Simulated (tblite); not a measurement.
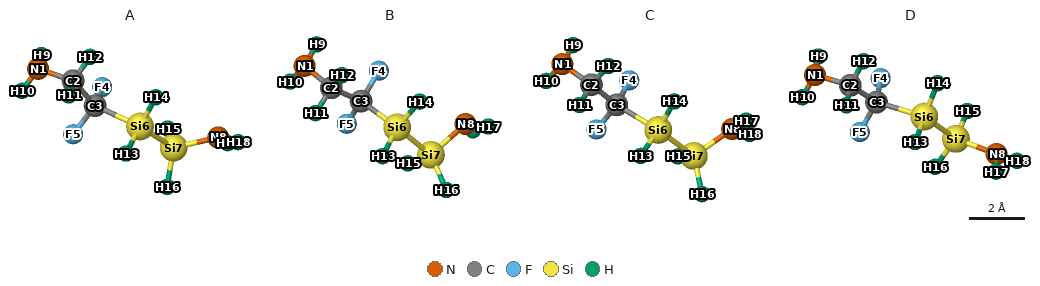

4 geometries from one relaxation of C₂H₁₀F₂N₂Si₂, in shuffled order. Style: ball-and-stick. Shown from a free direction.

These are results of tblite, GFN2-xTB geometry optimisation, gas phase, not measurements. 

> Order the frames from highest to lowest energy.

B, C, A, D. They are steps 0, 124, 184, 247, at +0.788 eV, +0.055 eV, +0.031 eV relative to the last. The atom that moves furthest after the best rigid fit is H15 (2.43 Å). Largest moves by element: H 2.43 Å, N 1.35 Å, F 0.91 Å, Si 0.83 Å, C 0.17 Å. Among the contacts that change: Si6–Si7 2.236 → 2.310 Å, C3–Si6 1.870 → 1.935 Å, N8–H17 1.067 → 1.007 Å, Si7–N8 1.781 → 1.726 Å. Bond angles that change, for instance: Si7–N8–H17 108.1° → 119.6°, Si7–Si6–H13 106.8° → 118.2°, C3–Si6–H13 113.7° → 102.2°. Among other motions, groups turn about Si6–Si7 by about 100°, Si7–N8 by about 25°. After 247 geometry steps the energy has fallen by 0.788 eV. Cost: 3.3 s on 1 thread of Arm Neoverse N1 (shared host).
